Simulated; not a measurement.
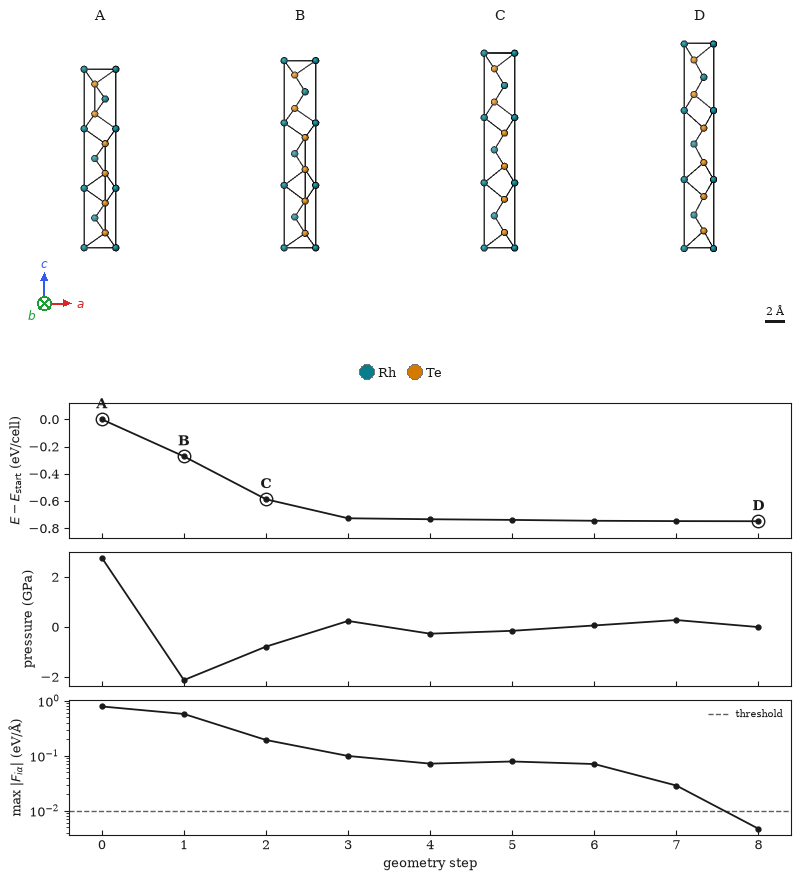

Frames of a relaxation of crystalline TeRh (a generated structure, set up in P-6m2), marked on the history of the run. A ball-and-stick model of the cell of the calculation, seen along the b axis.

Case: stacking ABABAC.

The calculation used an electronic-structure code, DFT PBE, scalar-relativistic, plane waves, PAW. (plane-wave cutoff 420 eV; k-point mesh 12 × 12 × 2; occupations gaussian; smearing width 0.1 eV; no spin polarisation; cell and atoms relaxed; force threshold 0.01 eV/Å; at most 45 steps)

Q: What happens along the run?

A: The run was cut off at its time limit before the relaxation converged, so the last structure is only a point on the way. Over 8 geometry steps the energy falls by 0.748 eV per cell of the calculation. The largest force component goes from 0.79 to 0.0047 eV/Å. Pressure: 2.77 GPa at the start and 0.00 GPa at the end. The largest moves relative to the cell, 0.14 Å, are those of Rh atoms. By element the largest moves are Rh 0.14 Å, Te 0.02 Å. The drawn cell changes as follows: a = b 3.873 → 3.603 Å (−7.0 %), c 18.951 → 21.723 Å (+14.6 %); the volume changes by −0.8 %. Near-neighbour distances that change, for instance: Te–Te 3.159 → 3.661 Å, Te–Te 3.159 → 3.599 Å, Rh–Te 2.738 → 2.862 Å, Rh–Te 2.738 → 2.801 Å. Bond angles that change, for instance: Te–Rh–Te 70.5° → 82.7°, Te–Rh–Te 90.0° → 78.0°, Rh–Te–Rh 90.0° → 78.0°. The space group stays P-6m2 (No. 187). From step 0 to 1: Te atoms move most (0.12 Å), volume +4.1 %, energy −0.272 eV per cell of the calculation. From step 1 to 2: Te atoms move most (0.07 Å), volume −2.5 %, energy −0.314 eV per cell of the calculation. From step 2 to 8: Te and Rh atoms move most (0.08 Å), volume −2.3 %, energy −0.161 eV per cell of the calculation.

| step | E − E(0), meV/atom | largest force component, eV/Å | pressure, GPa | volume, Å³/atom |
| --- | --- | --- | --- | --- |
| 0 | 0.00 | 0.7928 | 2.77 | 20.520 |
| 1 | -22.66 | 0.5789 | -2.13 | 21.369 |
| 2 | -48.86 | 0.1944 | -0.79 | 20.824 |
| 3 | -60.50 | 0.0995 | 0.24 | 20.266 |
| 4 | -61.08 | 0.0721 | -0.27 | 20.326 |
| 5 | -61.49 | 0.0789 | -0.15 | 20.298 |
| 6 | -62.02 | 0.0710 | 0.06 | 20.304 |
| 7 | -62.22 | 0.0288 | 0.28 | 20.332 |
| 8 | -62.30 | 0.0047 | 0.00 | 20.351 |

Timing: the PBE cell relaxation behind this (12 atoms in its input) was stopped at its time limit after 12 min of wall time on one thread of Intel Xeon 6975P-C (Granite Rapids), with a peak memory of 1.1 GiB. Launch command: `dft run input.yaml --threads 1 --pin off --max-ram 2560MiB --backend cpu --events-out ev --progress --plain --runs-dir out`. The host was shared with other jobs. The program was a development build.
